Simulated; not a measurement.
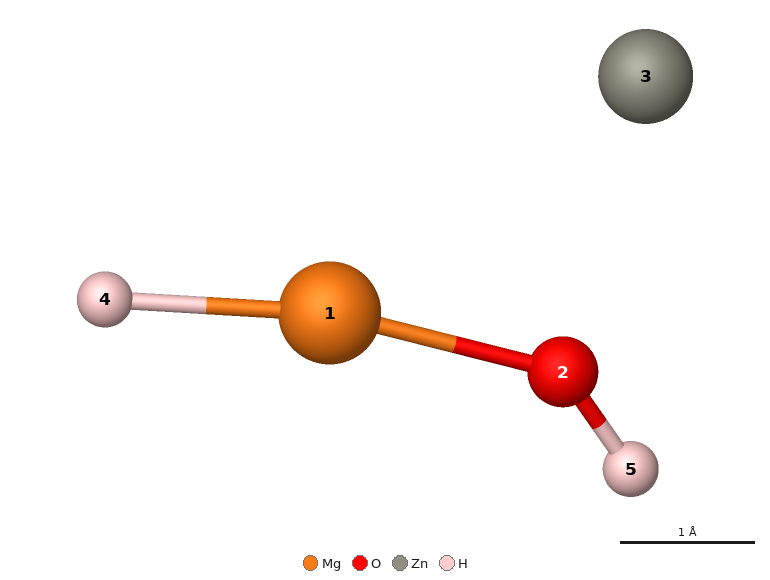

Computed geometry: PBE0-D4/def2-TZVP optimisation. No frequency run is at hand to confirm it as a minimum.

Which atoms are bonded, and how long are the bonds?

```tsv
bond	length (Å)
Mg1–O2	1.830
Mg1–H4	1.696
O2–H5	0.956
```

Run time: the PBE0-D4/def2-TZVP run behind this (5 atoms in its input) needed 31 s of wall time on 2 threads of Arm Neoverse V2. The host was shared, and the program was a development build.
